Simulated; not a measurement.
**NaHg2: geometry relaxation (part 1 of 2)**

The run: geometry relaxation of NaHg2 (P-3m1, 3 atoms in the cell). Method and program: DFT PBE, scalar-relativistic, plane waves, PAW, no spin polarisation.

The structure was made by a generator, so it may or may not be a known phase. Figures and captions count atoms from 1; the log counts them from 0 in places.

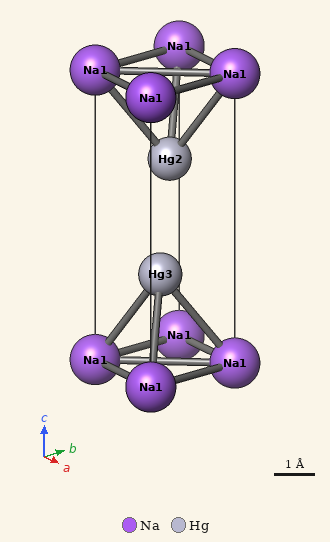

**Figure 1.** The input geometry (ball-and-stick view of the cell of the calculation, seen slightly off an axis; atoms are numbered from 1 in the order of the input).

The input:
```yaml
crystal:
  lattice:
    - [3.5832110779, 2.92e-08, 0.0]
    - [-1.7916055642, 3.103151806, 0.0]
    - [0.0, 0.0, 7.551689944]
  atoms:
    - { symbol: Na, position: [0.0, 0.0, 0.0] }
    - { symbol: Hg, position: [0.3333333333, 0.6666666667, 0.670211] }
    - { symbol: Hg, position: [0.6666666667, 0.3333333333, 0.329789] }
basis:
  ecutwfc: 420
kpoints:
  mp_grid: { grid: [18, 18, 6] }
hamiltonian:
  xc: pbe
scf:
  occupations: { method: gaussian, width: 0.1 }
output:
  forces: true
  stress: true
  eigenvalues: true
  write_density: true
  write_potential: true
  elf: true
  volumetric_format: npy
relax:
  adjacent_minimum: "off"
  f_tol: 0.01
  max_steps: 30
  cell: { stress_tol: 0.1, fix: [volume] }
```

Run on 1 thread of Arm Neoverse V2, 24 GiB of memory available, shared host.

Command:
```bash
dft run input.yaml --threads 1 --pin off --max-ram 3072MiB --backend cpu --events-out ev --progress --plain --runs-dir out
```

What the program printed:
```
Engine: dft, aarch64-unknown-linux-gnu
Pseudopotentials: kind: paw
Pseudopotential: Na, paw, valence charge 9, recommended cutoff 420 eV (normal), Na.paw
Pseudopotential: Hg, paw, valence charge 20, recommended cutoff 420 eV (normal), Hg.paw
Functional definition: PBE
  parameter kappa = 0.804
  parameter beta = 0.06672455060314922
  exchange = pbe_x(kappa = kappa, mu = beta*pi^2/3)
  correlation = pbe_c(beta = beta)
Crystal: 3 atoms, lattice volume = 83.969 Å³
Basis set: ecut = 420 eV, 1603 PW (Γ), exchange–correlation on 48×48×108 points (8 copies of the dense FFT grid, shifted against one another)
Bands: 30, of which v1, the nominal top of the filled ones, is band 25 counted from 1 (24 counted from 0)
Symmetry: 12 space group operations
Space group: P-3m1 (ITA 164), of the structure as read, at distance tolerance 4.4e-5 Å
k-points: 202 of 1944
Non-local potential: Na, projectors of the file, l = 0: 3, l = 1: 2, l = 2: 1
Non-local potential: Hg, projectors of the file, l = 0: 3, l = 1: 2, l = 2: 2, l = 3: 1
PAW form: soft (Blöchl's): semilocal exchange-correlation on the pseudo side does not see the compensation charge
PAW one-centre angular grid: Na, 110 points (default); XC on 64 Gauss nodes
PAW one-centre angular grid: Hg, 590 points (default); XC on 64 Gauss nodes
Initial density: superposition of atomic densities (neutral atoms: chi_scale 0, normalization atom), corrected by the library's trained network
Initial wavefunctions: pseudopotential atomic-orbital guess
Functional: x = pbe(κ = 0.804, μ = 0.2195149727645171), c = pbe(β = 0.06672455060314922)
SCF iter   1: F=—  HF=-29113.790264 eV  |F-HF|=—  |Δ(HF+E_count)|=         —  Δρ=1.87e-3  dr2=1.26e-2  ethr=1.77e-3  ⟨swp⟩=5.9  Hψ=22616  notcnv=0
preconditioner: auto → LDOS  [metal: Δε(μ)=0.016 eV  Ē_g=10.104 eV  σ=0.100 eV  W_gap=0.09  n_scr=22 (ndim 8)  ℏωp=20.3 eV  f_vac=0.036  D(μ)=1.19/eV (n_scr^D=2)  β→1.0]
SCF iter   2: F=—  HF=-29113.790100 eV  |F-HF|=—  |Δ(HF+E_count)|=   1.64e-4  Δρ=1.62e-3  dr2=3.27e-3  ethr=2.58e-5  ⟨swp⟩=2.0  Hψ=10097  notcnv=0
SCF iter   3: F=—  HF=-29113.789443 eV  |F-HF|=—  |Δ(HF+E_count)|=   6.57e-4  Δρ=5.59e-4  dr2=7.57e-4  ethr=6.68e-6  ⟨swp⟩=2.0  Hψ=8851  notcnv=0
SCF iter   4: F=—  HF=-29113.789332 eV  |F-HF|=—  |Δ(HF+E_count)|=   1.12e-4  Δρ=1.43e-4  dr2=6.49e-5  ethr=1.54e-6  ⟨swp⟩=2.6  Hψ=8175  notcnv=0
SCF iter   5: F=—  HF=-29113.789314 eV  |F-HF|=—  |Δ(HF+E_count)|=   1.84e-5  Δρ=4.09e-5  dr2=2.04e-6  ethr=1.32e-7  ⟨swp⟩=2.3  Hψ=8852  notcnv=0
SCF iter   6: F=-29113.789313 eV  HF=-29113.789313 eV  |F-HF|=3.50e-8  |Δ(HF+E_count)|=   1.62e-7  Δρ=7.90e-6  dr2=6.97e-8  ethr=2.04e-10  ⟨swp⟩=10.4  Hψ=42298  notcnv=0
SCF 1 converged in 6 iterations: F = -29113.789313 eV  dr2 = 6.97e-8
  greatest PAW one-centre occupation: 1.000 electrons in one spin orbital (limit 2), on the Hg atom at site 2 (counted from 0), in its partial waves of l = 0
relax step   1: F+E_penalty+E_count = -29113.78931338 eV  Δ(F+E_penalty+E_count) = +0.000e0 eV  max|allowed force component| = 5.784e-3 eV/Å  Δτ_max = 0.0000 Å  P = -0.528 GPa  Ω = 83.969 Å³  fix = [volume]  reactions: volume -0.528 GPa  (6 SCF iters, dr2 threshold 1.00e-7 eV, accepted)
Initial density: handed on by an earlier stage of this run
Initial wavefunctions: those handed on with the density
iter 1 solved again at ethr=1.67e-7 eV; its pass at ethr=3.10e-3 eV (dr2=8.19e-5 eV) is discarded
SCF iter   1: F=—  HF=-29113.789553 eV  |F-HF|=—  |Δ(HF+E_count)|=         —  Δρ=9.72e-5  dr2=2.19e-5  ethr=1.67e-7  ⟨swp⟩=2.9  Hψ=27004  notcnv=0
preconditioner: auto → LDOS  [metal: Δε(μ)=0.015 eV  Ē_g=10.149 eV  σ=0.100 eV  W_gap=0.08  n_scr=22 (ndim 8)  ℏωp=20.3 eV  f_vac=0.025  D(μ)=1.26/eV (n_scr^D=2)  β→1.0]
SCF iter   2: F=—  HF=-29113.789534 eV  |F-HF|=—  |Δ(HF+E_count)|=   1.96e-5  Δρ=7.83e-5  dr2=1.04e-5  ethr=4.47e-8  ⟨swp⟩=2.0  Hψ=8605  notcnv=0
SCF iter   3: F=—  HF=-29113.789531 eV  |F-HF|=—  |Δ(HF+E_count)|=   2.10e-6  Δρ=1.47e-5  dr2=7.38e-7  ethr=2.12e-8  ⟨swp⟩=2.0  Hψ=8985  notcnv=0
SCF iter   4: F=—  HF=-29113.789531 eV  |F-HF|=—  |Δ(HF+E_count)|=   8.72e-8  Δρ=3.68e-6  dr2=5.36e-8  ethr=1.51e-9  ⟨swp⟩=2.8  Hψ=9430  notcnv=0
SCF iter   5: F=-29113.789531 eV  HF=-29113.789531 eV  |F-HF|=2.30e-9  |Δ(HF+E_count)|=  6.18e-10  Δρ=1.88e-6  dr2=3.20e-9  ethr=1.09e-10  ⟨swp⟩=7.3  Hψ=30518  notcnv=0
SCF 2 converged in 5 iterations: F = -29113.789531 eV  dr2 = 3.20e-9
relax step   2: F+E_penalty+E_count = -29113.78953135 eV  Δ(F+E_penalty+E_count) = -2.180e-4 eV  max|allowed force component| = 4.439e-3 eV/Å  Δτ_max = 0.0013 Å  P = -0.515 GPa  Ω = 83.969 Å³  energy of the carried Pulay correction = -9.974e-7 eV  fix = [volume]  reactions: volume -0.515 GPa  (5 SCF iters, dr2 threshold 5.32e-8 eV, accepted)
Basis set: ecut = 420 eV, 1609 PW (Γ), exchange–correlation on 48×48×108 points (8 copies of the dense FFT grid, shifted against one another)
iter 1 solved again at ethr=6.04e-7 eV; its pass at ethr=3.10e-3 eV (dr2=2.96e-4 eV) is discarded
SCF iter   1: F=—  HF=-29113.790072 eV  |F-HF|=—  |Δ(HF+E_count)|=         —  Δρ=3.80e-4  dr2=2.58e-4  ethr=6.04e-7  ⟨swp⟩=2.5  Hψ=32229  notcnv=0
preconditioner: auto → LDOS  [metal: Δε(μ)=0.012 eV  Ē_g=10.149 eV  σ=0.100 eV  W_gap=0.07  n_scr=22 (ndim 8)  ℏωp=20.3 eV  f_vac=0.026  D(μ)=1.37/eV (n_scr^D=4)  β→1.0]
SCF iter   2: F=—  HF=-29113.790045 eV  |F-HF|=—  |Δ(HF+E_count)|=   2.68e-5  Δρ=2.70e-4  dr2=1.15e-4  ethr=5.26e-7  ⟨swp⟩=2.0  Hψ=8601  notcnv=0
SCF iter   3: F=—  HF=-29113.790022 eV  |F-HF|=—  |Δ(HF+E_count)|=   2.32e-5  Δρ=5.53e-5  dr2=9.00e-6  ethr=2.35e-7  ⟨swp⟩=2.0  Hψ=8594  notcnv=0
SCF iter   4: F=—  HF=-29113.790007 eV  |F-HF|=—  |Δ(HF+E_count)|=   1.44e-5  Δρ=1.36e-5  dr2=7.51e-7  ethr=1.84e-8  ⟨swp⟩=2.8  Hψ=9252  notcnv=0
SCF iter   5: F=-29113.790007 eV  HF=-29113.790007 eV  |F-HF|=2.10e-8  |Δ(HF+E_count)|=   7.92e-9  Δρ=4.63e-6  dr2=3.07e-8  ethr=7.11e-11  ⟨swp⟩=6.1  Hψ=35905  notcnv=0
SCF 3 converged in 5 iterations: F = -29113.790007 eV  dr2 = 3.07e-8
relax step   3: F+E_penalty+E_count = -29113.79000706 eV  Δ(F+E_penalty+E_count) = -4.757e-4 eV  max|allowed force component| = 2.782e-3 eV/Å  Δτ_max = 0.0044 Å  P = -0.463 GPa  Ω = 83.969 Å³  energy of the carried Pulay correction = -5.227e-6 eV  fix = [volume]  reactions: volume -0.463 GPa  (5 SCF iters, dr2 threshold 3.48e-8 eV, accepted)
Basis set: ecut = 420 eV, 1609 PW (Γ), exchange–correlation on 50×50×100 points (8 copies of the dense FFT grid, shifted against one another)
Initial wavefunctions: pseudopotential atomic-orbital guess (no wavefunctions were taken with the density)
iter 1 solved again at ethr=1.27e-8 eV; its pass at ethr=3.10e-3 eV (dr2=6.22e-6 eV) is discarded
SCF iter   1: F=—  HF=-29113.789237 eV  |F-HF|=—  |Δ(HF+E_count)|=         —  Δρ=2.36e-4  dr2=1.06e-6  ethr=1.27e-8  ⟨swp⟩=4.0  Hψ=38788  notcnv=0
preconditioner: auto → LDOS  [metal: Δε(μ)=0.013 eV  Ē_g=10.152 eV  σ=0.100 eV  W_gap=0.07  n_scr=22 (ndim 8)  ℏωp=20.3 eV  f_vac=0.026  D(μ)=1.37/eV (n_scr^D=4)  β→1.0]
SCF iter   2: F=—  HF=-29113.790006 eV  |F-HF|=—  |Δ(HF+E_count)|=   7.69e-4  Δρ=7.12e-6  dr2=5.00e-8  ethr=2.16e-9  ⟨swp⟩=2.0  Hψ=9402  notcnv=0
SCF iter   3: F=—  HF=-29113.790006 eV  |F-HF|=—  |Δ(HF+E_count)|=   7.39e-9  Δρ=6.55e-6  dr2=4.19e-8  ethr=1.02e-10  ⟨swp⟩=2.0  Hψ=10620  notcnv=0
SCF iter   4: F=—  HF=-29113.790006 eV  |F-HF|=—  |Δ(HF+E_count)|=   9.85e-9  Δρ=2.19e-6  dr2=5.33e-9  ethr=8.55e-11  ⟨swp⟩=2.0  Hψ=7959  notcnv=0
SCF iter   5: F=—  HF=-29113.790006 eV  |F-HF|=—  |Δ(HF+E_count)|=  9.50e-10  Δρ=7.72e-7  dr2=4.32e-10  ethr=1.09e-11  ⟨swp⟩=2.0  Hψ=8591  notcnv=0
SCF iter   6: F=-29113.790006 eV  HF=-29113.790006 eV  |F-HF|=2.18e-11  |Δ(HF+E_count)|=  7.64e-11  Δρ=1.08e-7  dr2=2.32e-11  ethr=1.00e-12  ⟨swp⟩=6.0  Hψ=25510  notcnv=0
SCF 4 converged in 6 iterations: F = -29113.790006 eV  dr2 = 2.32e-11
relax step   4: F+E_penalty+E_count = -29113.79000621 eV  Δ(F+E_penalty+E_count) = +8.535e-7 eV  max|allowed force component| = 2.678e-3 eV/Å  Δτ_max = 0.0000 Å  P = -0.463 GPa  Ω = 83.969 Å³  fix = [volume]  reactions: volume -0.463 GPa  stress off target by 2.49e-2 GPa on what of the cell is left free  SCF on the basis re-selected at this cell (its energy is not comparable with the rows above)  (6 SCF iters)
```

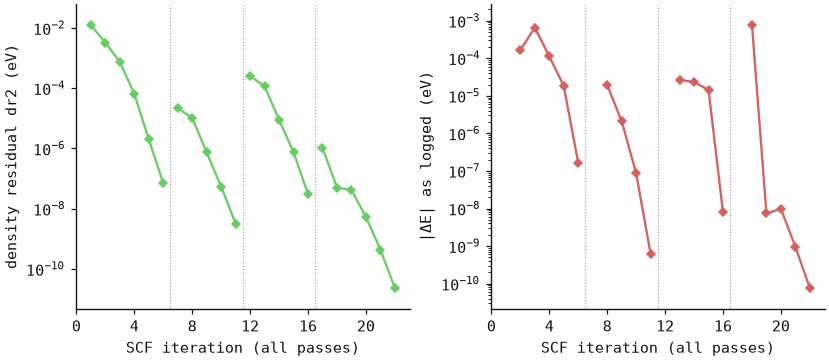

**Figure 2.** Convergence of the self-consistent field: density residual dr2 and size of the energy change against the SCF iteration. The dotted lines part the SCF passes of the relaxation: geometry steps, rejected trials and re-solves on a re-selected basis. The passes take 6, 5, 5 and 6 iterations.

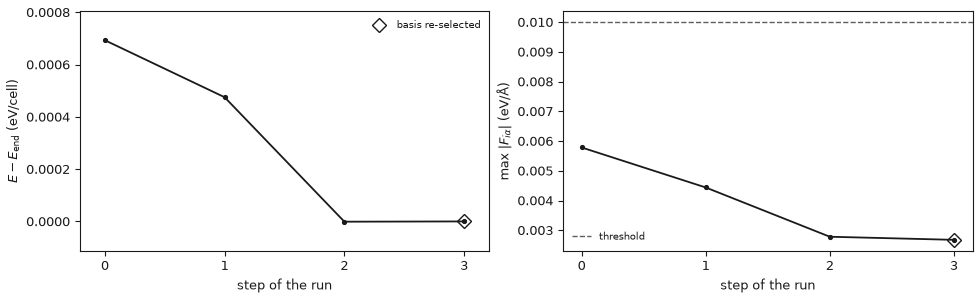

**Figure 3.** Progress of the relaxation, step by step (the first geometry is step 0 here and step 1 in the log).

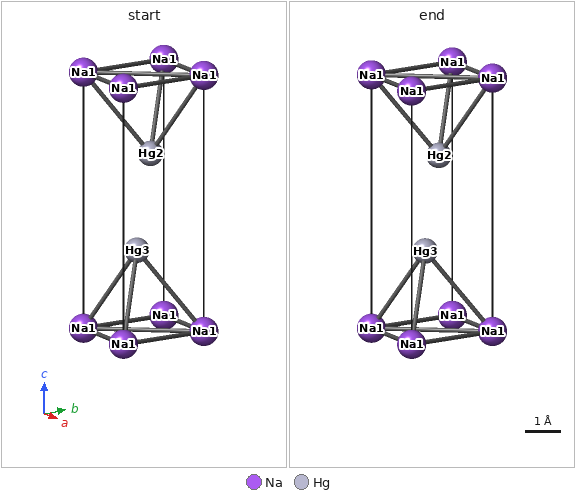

**Figure 4.** Before (left) and after (right) the relaxation, at one scale (ball-and-stick view of the cell of the calculation, seen slightly off an axis). The largest moves relative to the cell, 0.006 Å, are those of Hg2 and Hg3. Na stays in place. The drawn cell changes at constant volume: a = b 3.583 → 3.602 Å (+0.5 %), c 7.552 → 7.473 Å (−1.0 %). Distances before and after: Na1–Na1 3.583 → 3.602 Å, Na1–Hg2 3.238 → 3.229 Å. The space group stays P-3m1 (No. 164). Over 2 geometry steps the energy falls by 0.7 meV per cell of the calculation. The largest force component goes from 0.0058 to 0.0027 eV/Å. Pressure: −0.53 GPa at the start and −0.46 GPa at the end. A last SCF at the same geometry on a re-selected plane-wave basis shifts the energy by +0.0 meV per cell of the calculation. (Atoms are counted from 1 in the order of the input.)

Run time: the PBE fixed-volume relaxation behind this (3 atoms in its input) took 77 s of wall time on one thread of Arm Neoverse V2. The machine was shared, so the time is rough. The program was a development build.
